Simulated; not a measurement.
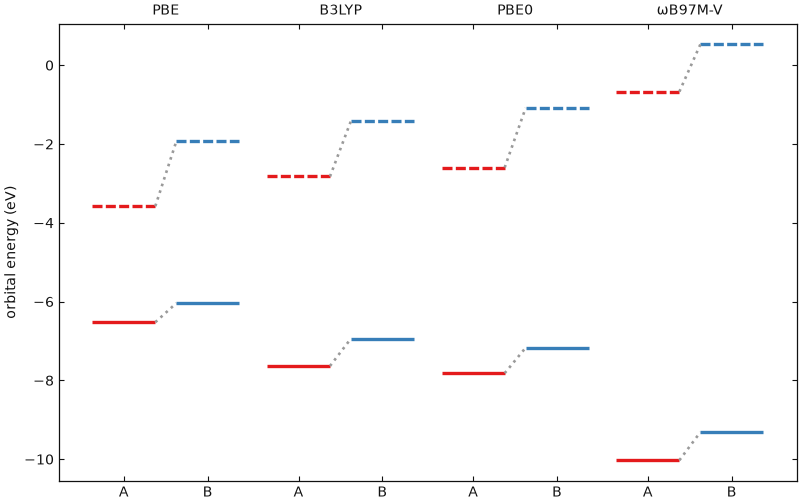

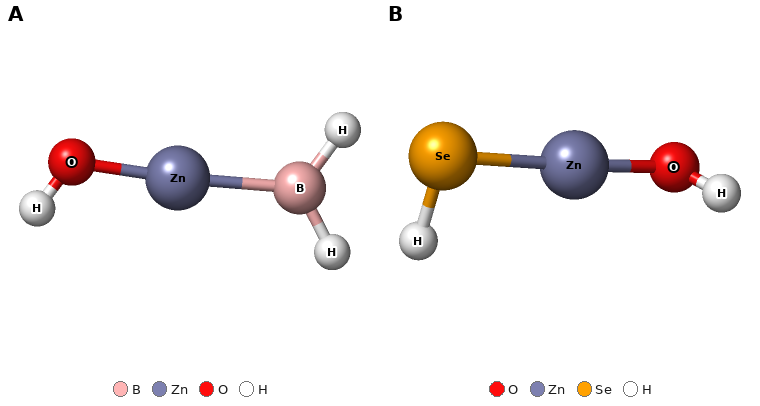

One change: A, ZnBH₃O (SMILES [BH2][Zn][OH]), becomes B, ZnH₂SeO (SMILES [OH][Zn][SeH]). BH₂ on Zn is replaced by SeH. HOMO (solid) and LUMO (dashed) computed in def2-TZVPP at PBE0-D4/def2-TZVP geometries, both minima by their frequencies, gas phase. Empty levels above zero depend strongly on the basis.

Question: What does the change do to HOMO and LUMO?

Answer: PBE: the HOMO rises by 0.48 eV, the LUMO rises by 1.65 eV, and the separation goes from 2.94 to 4.11 eV. B3LYP: the HOMO rises by 0.70 eV, the LUMO rises by 1.41 eV, and the separation goes from 4.81 to 5.53 eV. PBE0: the HOMO rises by 0.65 eV, the LUMO rises by 1.51 eV, and the separation goes from 5.22 to 6.09 eV. ωB97M-V: the HOMO rises by 0.71 eV, the LUMO rises by 1.20 eV, and the separation goes from 9.36 to 9.84 eV.

Question: Do the functionals agree on the effect?

Answer: They agree on the direction for both levels; the HOMO shift lies between 0.48 and 0.71 eV and the LUMO shift between 1.20 and 1.65 eV, while the separations themselves differ by up to 6.4 eV between functionals.
